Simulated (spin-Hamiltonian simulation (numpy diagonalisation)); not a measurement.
# A phosphorus-centred radical: a simulated EPR spectrum

The curve is the simulated first-derivative EPR signal of a phosphorus-centred radical in a powder at 9.5 GHz. The parameters are chosen ones, not those of a real sample.

Parameters: spin S = 1/2; g = 2.0085, 2.0057 and 2.0072 along x, y and z; A⊥(³¹P) = 2013 MHz and A∥(³¹P) = 2356 MHz; line width 3 mT from peak to peak.

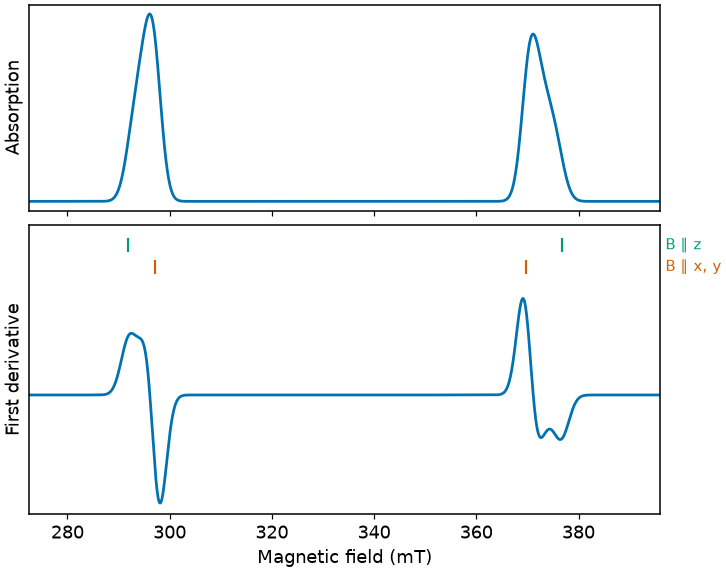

The marks above the curve show where single crystallites absorb with the field along the named axis, the nucleus included. The hyperfine coupling to ³¹P, 2.36 GHz, is not small beside the microwave quantum of 9.5 GHz, so its lines don't lie evenly about the field of 338.2 mT that g alone would give. Within the plot the strongest are computed at 291.9 and 376.7 mT for a field along z. The anisotropy of g shifts the field by 0.47 mT at most, less than the line width of 3 mT, so it isn't resolved.
